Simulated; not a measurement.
**NH2O (doublet): inputs that go wrong at distance N1–O2 = 1.670 Å**

1 input is run for NH2O (doublet) as typed; the log has to tell whether the result can be used and what must change.

Program: an electronic-structure code, Gaussian basis. Level of theory: the settings change from run to run. These are calculated values, not measurements.

### 1 The system

The geometry derives from a PBE0/def2-TZVP stationary point (not a proven minimum). One bond is set to the value named and the two fragments are kept rigid.

4 atoms, charge 0, spin multiplicity 2.

Atoms are counted from 1 here; the program's logs count them from 0.

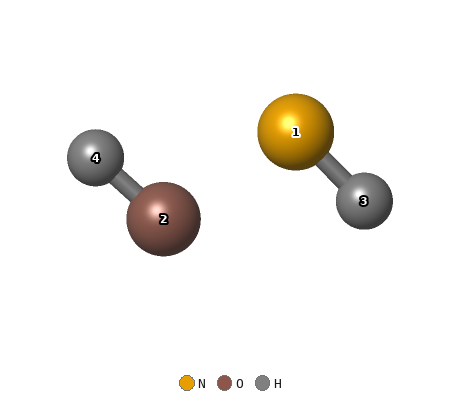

The structure; nitrogen amber, oxygen brown, hydrogen grey; atoms are numbered from 1 in the order of the file.

### 2 Attempt 1

in.yaml reads:

```yaml
crystal:
  periodic: [false, false, false]
  atoms:
    - {symbol: N, position_ang: [0.000000, -0.216703, 0.861363]}
    - {symbol: O, position_ang: [0.000000, 0.186611, -0.759204]}
    - {symbol: H, position_ang: [0.000000, 0.711532, 1.298351]}
    - {symbol: H, position_ang: [0.000000, -0.662287, -1.217039]}
basis:
  gaussian: {orbitals: cc-pVDZ}
magnetization: {spin_polarized: false, initial_magnetization: 1}
correlation: {active_space: {window: {electrons: 3, orbitals: 3}, places: [1, 2]}}
accuracy: high
```

Command:

```sh
$ dft run in.yaml --threads 1 --pin off --events-out ev --progress --plain --max-ram 2393MiB
```

The log of the run:

```text
Error: invalid value for `correlation.active_space`: name one of window, places and ras
```

Wall time 0.03 s (1 thread of Intel Xeon 6975P-C, shared host).

**Diagnosis.** The run was refused. The active space is defined twice. Fix: keep one definition.

### 3 How the runs ended

| attempt | level | ended | cause | time |
| --- | --- | --- | --- | --- |
| 1 | CASSCF(3,3)/cc-pVDZ | refused | the active space is defined twice | 0.03 s |

1 refused.
